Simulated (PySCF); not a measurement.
**C7H6ClFO2S: density, localisation and related maps**

```xyz
18

C    -2.3527   -1.2991   -0.1740
C    -1.2465   -0.3022   -0.0543
C    -1.4723    1.0698   -0.0308
C    -0.4343    1.9819    0.0844
C     0.8730    1.5353    0.1795
C     1.1101    0.1769    0.1650
S     2.7799   -0.4169    0.2755
O     2.8997   -1.4957    1.1956
O     3.6651    0.6956    0.3929
Cl    3.0366   -1.1719   -1.5942
C     0.0771   -0.7277    0.0470
F     0.3597   -2.0358    0.0150
H    -3.2716   -0.8199   -0.4989
H    -2.0830   -2.0823   -0.8794
H    -2.5281   -1.7745    0.7908
H    -2.4877    1.4285   -0.1086
H    -0.6461    3.0394    0.0963
H     1.7124    2.2049    0.2664
```

Geometry: GFN2-xTB.

Theory: PySCF 2.14.0, PBE0/pcSseg-1, SCF density, gas phase, non-relativistic.

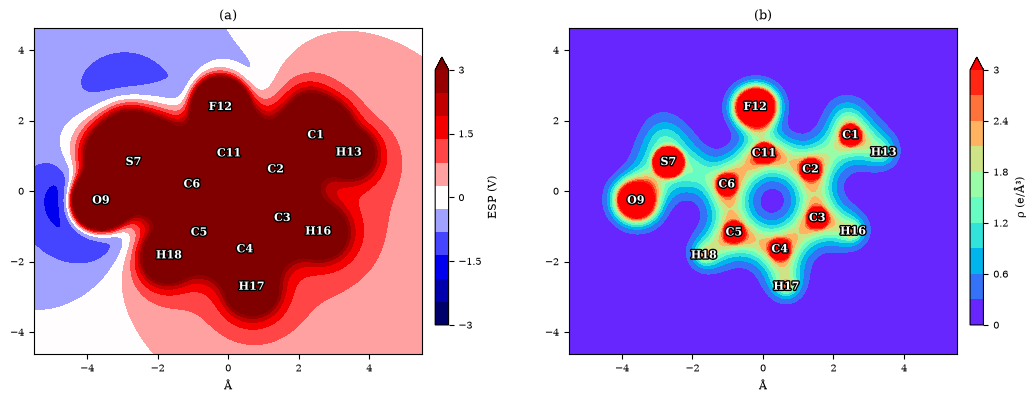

Figure 1. (a) electrostatic potential; (b) total electron density on the plane of atoms C2, C11 and F12.

Question: What does the map show?

Answer:
- The section cuts through C, S, O, F and H sites.
- C–F (1.34 Å): ρ is about 2.3 e/Å³ halfway.
- C–C (1.38 Å): ρ at the midpoint is about 2.1 e/Å³.
- S–O (1.43 Å): ρ is about 2.3 e/Å³ halfway.
- C–S (1.78 Å): ρ at the midpoint is about 1.4 e/Å³.
- C–H (1.08 Å): the density is about 2.1 e/Å³ at the midpoint.
- In this plane, outside the dense part of the molecule, the potential is most negative (−1.5 V) near O9.

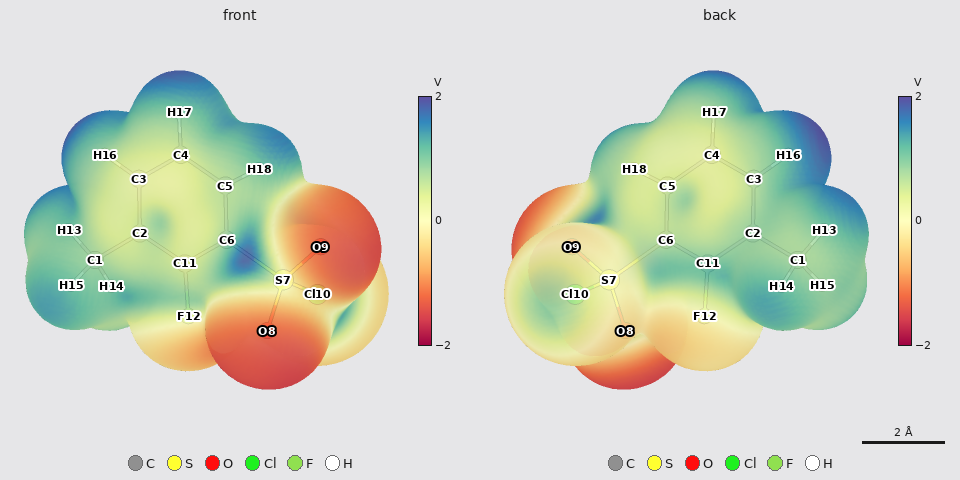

Figure 2. The molecular electrostatic potential painted on the density surface at 0.004 e/bohr³, seen from the front and from behind; the colour scale runs from red (negative) to blue (positive).

Question: Where is the surface potential most negative and most positive?

Answer: The most negative region (about −1.5 V) lies over O8 and O9, the most positive (about +1.9 V) over H16 and H17. Cl10 shows a σ-hole: about +0.9 V at the tip opposite its bond, against about −0.2 V on its flanks.

Question: How polar is the molecule by this calculation?

Answer: Its dipole moment is 5.96 D.

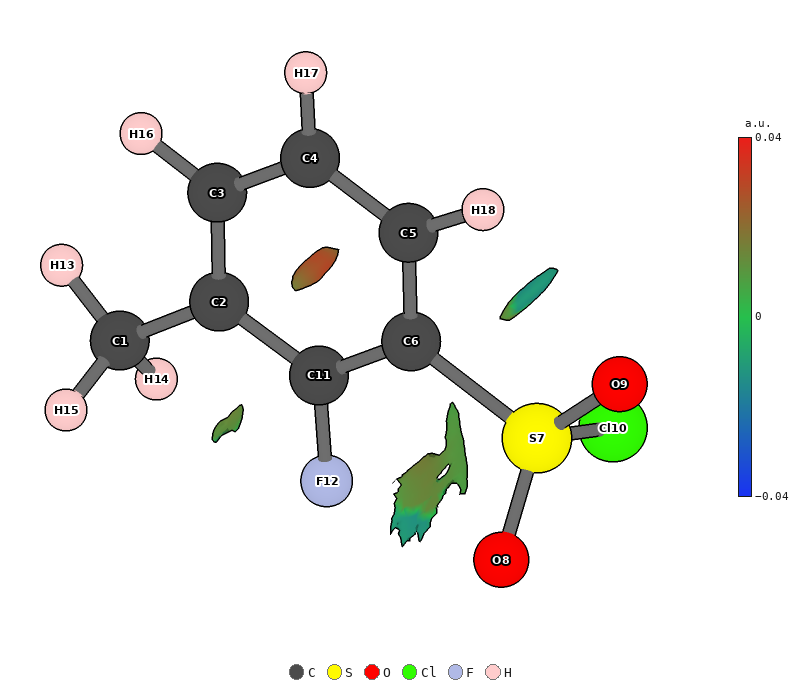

Figure 3. Non-covalent interaction (NCI) plot: the surface where the reduced density gradient is 0.5, for densities under 0.05 a.u., coloured by sign(λ₂)ρ; seen at a tilt.

Question: Which non-covalent interactions does the plot reveal?

Answer:
- Between F12 and C11 on one side and S7 and O8 on the other: a weak contact, attractive (blue-green) on one side and crowded (olive to red) on the other
- Between H18 and C5 on one side and O9 and S7 on the other: a weak contact, attractive (blue-green) on one side and crowded (olive to red) on the other
- Between C1 and H14 on one side and F12 and C11 on the other: a weak contact (green)
- Inside the ring or cage of C2, C3, C4, C5, C6 and C11: steric crowding (red)

The PBE0/pcSseg-1 NMR shielding run behind this (18 atoms in its input) took 69 s of wall time on one thread of Intel Xeon Platinum 8488C, with a peak memory of 1.1 GiB. The host was shared, so the time is rough.
